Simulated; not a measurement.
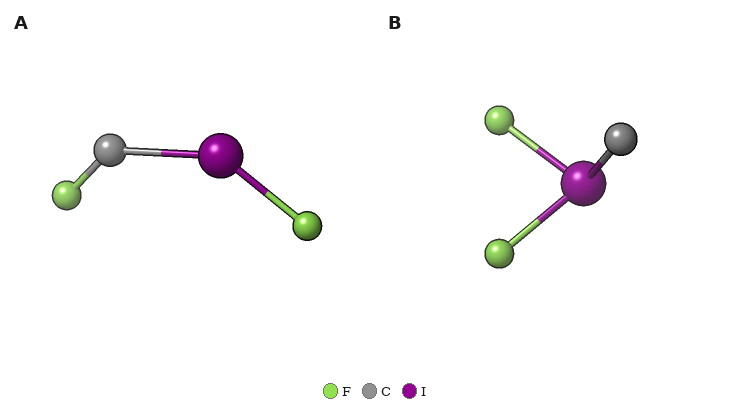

2 stationary structures of one formula. The species has charge +1 and is a spin singlet. Geometries: PBE0-D4/def2-TZVP. Electronic energies: r2SCAN-D4/def2-TZVPP, without zero-point energy. No frequency run is at hand to confirm each as a minimum.

Which structure is the most stable?

A is lowest (Cs); B lies 467.0 kJ/mol above it (Cs).

Of two timed runs behind this (r2SCAN-D4/def2-TZVPP; inputs of 4 atoms), the shorter took 2.1 s of wall time and the longer 4.7 s, on 2 threads of Intel Xeon Platinum 8259CL. The hosts were shared, and the program was a development build.
